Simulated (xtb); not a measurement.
**BSiH4 (SMILES [BH][SiH3]), step by step**

We compute a structure relaxation (GFN2-xTB), then vibrational wavenumbers, then vibrational wavenumbers of BSiH4. 

Program for the calculation: xtb 6.7.1 later snapshot.

**1. The system as given**

The species is BSiH4 (6 atoms), meant as a doublet with charge 0. As SMILES, `[BH][SiH3]`. The shape is that of a GFN2-xTB optimisation. The run starts from this shape.

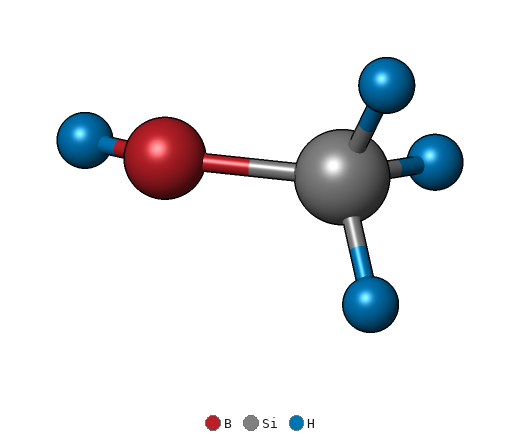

Viewed from a chosen angle; boron red, silicon grey, hydrogen blue.

**2. A structure relaxation at GFN2-xTB (run 1)**

Input file .CHRG:

```
0
```

Input file .UHF:

```
1
```

Input file struc.xyz:

```xyz
6

B      0.938510    -0.830080     0.651420
Si    -0.268720     0.378400    -0.198310
H      1.206890    -1.921260     0.929580
H     -1.511470    -0.138420    -0.820190
H      0.392690     1.102720    -1.300860
H     -0.757900     1.408630     0.738360
```

Command:

```sh
$ xtb struc.xyz --opt vtight -P 1 > xtb.out 2> xtb.err
```

Output:

```text
* xtb version 6.7.1
[...]
          :  # basis functions                  18          :
[...]
          :  # electrons                        11          :
[...]
          :  Hamiltonian                  GFN2-xTB          :
[...]
          :  net charge                          0          :
          :  unpaired electrons                  1          :
[...]
   *** convergence criteria satisfied after 12 iterations ***
[...]
   *** GEOMETRY OPTIMIZATION CONVERGED AFTER 4 ITERATIONS ***
[...]
   *** convergence criteria satisfied after 3 iterations ***
[...]
         ::                     SUMMARY                     ::
         :::::::::::::::::::::::::::::::::::::::::::::::::::::
         :: total energy              -4.876939447004 Eh    ::
         :: gradient norm              0.000040280112 Eh/a0 ::
         :: HOMO-LUMO gap              0.356991108525 eV    ::
         ::.................................................::
         :: SCC energy                -4.927100034245 Eh    ::
         :: -> isotropic ES            0.016377241392 Eh    ::
         :: -> anisotropic ES          0.002916755565 Eh    ::
         :: -> anisotropic XC          0.000904961071 Eh    ::
         :: -> dispersion             -0.002546851593 Eh    ::
         :: repulsion energy           0.050160587241 Eh    ::
         :: add. restraining           0.000000000000 Eh    ::
         :: total charge               0.000000000000 e     ::
         :::::::::::::::::::::::::::::::::::::::::::::::::::::
[...]
          | TOTAL ENERGY               -4.876939447004 Eh   |
          | GRADIENT NORM               0.000040280112 Eh/α |
          | HOMO-LUMO GAP               0.356991108525 eV   |
           -------------------------------------------------
[...]
```

Standard error:

```text
normal termination of xtb
```

Run time: 0.025 s. Hardware: 1 thread of Arm Neoverse V2, shared host.

Steps, from the record of the run:

| step | energy from the first frame kept (eV) |
| --- | --- |
| 0 | 0.0000 |
| 1 | 0.0000 |
| 2 | 0.0000 |
| 3 | 0.0000 |

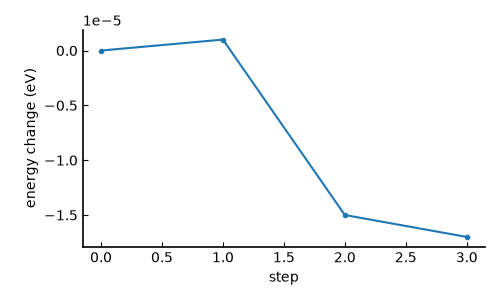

Energy along the run.

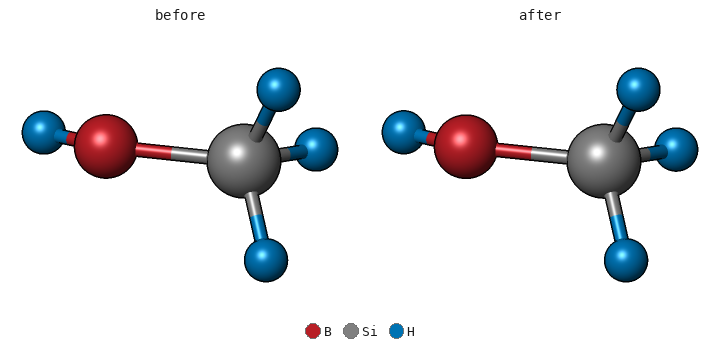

Before and after, at one scale.

After the run. Bond lengths: B1–Si2 1.908 Å, B1–H3 1.158 Å, Si2–H4 1.483 Å, Si2–H5 1.476 Å, Si2–H6 1.476 Å. Angles: B1–Si2–H4 119.8°, B1–Si2–H5 111.1°, B1–Si2–H6 111.6°, Si2–B1–H3 148.3°, H4–Si2–H5 103.5°, H4–Si2–H6 103.4°, H5–Si2–H6 106.3°.

**3. Vibrational wavenumbers at GFN2-xTB (run 2)**

Input file struc.xyz:

```xyz
6

B      0.940094    -0.830031     0.648680
Si    -0.268571     0.378491    -0.198928
H      1.205431    -1.920765     0.932697
H     -1.511798    -0.138046    -0.820876
H      0.392180     1.103595    -1.301462
H     -0.757334     1.406745     0.739889
```

Command:

```sh
$ xtb struc.xyz --hess -u 1 -P 1 > run.log
```

Output:

```text
* xtb version 6.7.1
[...]
          :  # basis functions                  18          :
[...]
          :  # electrons                        11          :
[...]
          :  Hamiltonian                  GFN2-xTB          :
[...]
          :  net charge                          0          :
          :  unpaired electrons                  1          :
[...]
   *** convergence criteria satisfied after 12 iterations ***
[...]
         ::                     SUMMARY                     ::
         :::::::::::::::::::::::::::::::::::::::::::::::::::::
         :: total energy              -4.876939447011 Eh    ::
         :: gradient norm              0.000040283810 Eh/a0 ::
         :: HOMO-LUMO gap              0.356990268085 eV    ::
         ::.................................................::
         :: SCC energy                -4.927100081169 Eh    ::
         :: -> isotropic ES            0.016377319544 Eh    ::
         :: -> anisotropic ES          0.002916749200 Eh    ::
         :: -> anisotropic XC          0.000904959727 Eh    ::
         :: -> dispersion             -0.002546852956 Eh    ::
         :: repulsion energy           0.050160634158 Eh    ::
         :: add. restraining           0.000000000000 Eh    ::
         :: total charge              -0.000000000000 e     ::
         :::::::::::::::::::::::::::::::::::::::::::::::::::::
[...]
         6        0.9990           -0.3020540              -8.2193 (HOMO)
         7        0.0010           -0.2889348              -7.8623 (LUMO)
[...]
          | TOTAL ENERGY               -4.876939447013 Eh   |
          | TOTAL ENTHALPY             -4.839756267006 Eh   |
          | TOTAL FREE ENERGY          -4.870371262170 Eh   |
          | GRADIENT NORM               0.000040217474 Eh/α |
[...]
```

Standard error:

```text
normal termination of xtb
```

Run time: 0.05 s. Hardware: 1 thread of Arm Neoverse V2, shared host.

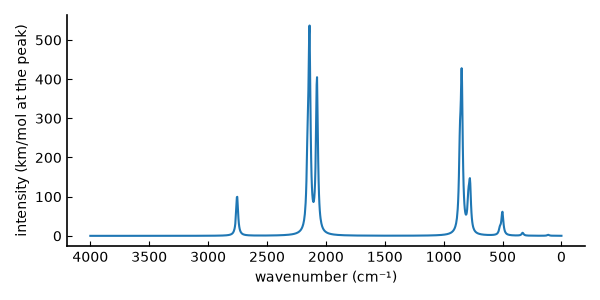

Harmonic infrared spectrum, unscaled, lines broadened by 10 cm⁻¹.

**4. The harmonic vibrations at GFN2-xTB (run 3)**

Input file xtb.inp:

```
$thermo
   temp=298.15,400.0,600.0,800.0,1000.0,1500.0
$end
```

Input file mol.xyz:

```xyz
6

B      0.94009    -0.83003     0.64868
Si    -0.26857     0.37849    -0.19893
H      1.20543    -1.92076     0.93270
H     -1.51180    -0.13805    -0.82088
H      0.39218     1.10360    -1.30146
H     -0.75733     1.40674     0.73989
```

Command:

```sh
$ xtb --gfn 2 --input xtb.inp --hess -c 0 --uhf 1 -- mol.xyz > out.txt
```

Output:

```text
* xtb version 6.7.1
[...]
          :  # basis functions                  18          :
[...]
          :  # electrons                        11          :
[...]
          :  Hamiltonian                  GFN2-xTB          :
[...]
          :  net charge                          0          :
          :  unpaired electrons                  1          :
[...]
   *** convergence criteria satisfied after 12 iterations ***
[...]
         ::                     SUMMARY                     ::
         :::::::::::::::::::::::::::::::::::::::::::::::::::::
         :: total energy              -4.876939447357 Eh    ::
         :: gradient norm              0.000040501807 Eh/a0 ::
         :: HOMO-LUMO gap              0.356987492227 eV    ::
         ::.................................................::
         :: SCC energy                -4.927100536911 Eh    ::
         :: -> isotropic ES            0.016377342724 Eh    ::
         :: -> anisotropic ES          0.002916767631 Eh    ::
         :: -> anisotropic XC          0.000904964773 Eh    ::
         :: -> dispersion             -0.002546853470 Eh    ::
         :: repulsion energy           0.050161089554 Eh    ::
         :: add. restraining           0.000000000000 Eh    ::
         :: total charge              -0.000000000000 e     ::
         :::::::::::::::::::::::::::::::::::::::::::::::::::::
[...]
         6        0.9990           -0.3020539              -8.2193 (HOMO)
         7        0.0010           -0.2889348              -7.8623 (LUMO)
[...]
          | TOTAL ENERGY               -4.876939447359 Eh   |
          | TOTAL ENTHALPY             -4.792631210267 Eh   |
          | TOTAL FREE ENERGY          -5.035289734193 Eh   |
          | GRADIENT NORM               0.000040427421 Eh/α |
[...]
```

Standard error:

```text
normal termination of xtb
```

Wall time 0.05 s (1 thread of Arm Neoverse V2, shared host).

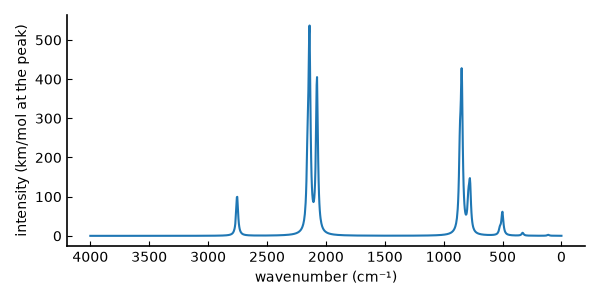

Harmonic infrared spectrum, unscaled, lines broadened by 10 cm⁻¹.

**5. Outcome**

| quantity | value |
| --- | --- |
| run 1, GFN2-xTB: total energy at the end | -4.87694 Eh |
| run 1, GFN2-xTB: dipole moment | 1.58 D |
| run 1, GFN2-xTB: HOMO energy (partly filled) | -8.22 eV |
| run 1, GFN2-xTB: LUMO energy | -7.86 eV |
| run 1, GFN2-xTB: dispersion energy | -6.69 kJ/mol |
| run 1, GFN2-xTB: mean polarisability (D4 model) | 48.4 bohr³ |
| run 2, GFN2-xTB: lowest harmonic wavenumber | 112 cm⁻¹ |
| run 2, GFN2-xTB: highest harmonic wavenumber | 2754 cm⁻¹ |
| run 2, GFN2-xTB: zero-point energy | 82.9 kJ/mol |

In words: The optimisation (run 1, GFN2-xTB) took 4 steps and changed the energy by -0.000 eV. Mulliken charges (run 1, GFN2-xTB) run from -0.14 on H5 to +0.34 on Si2. All 12 modes (run 2, GFN2-xTB) are real, so the shape is a minimum at this level. Mulliken charges (run 2, GFN2-xTB) run from -0.14 on H5 to +0.34 on Si2. All 12 modes (run 3, GFN2-xTB) are real, so the shape is a minimum at this level.
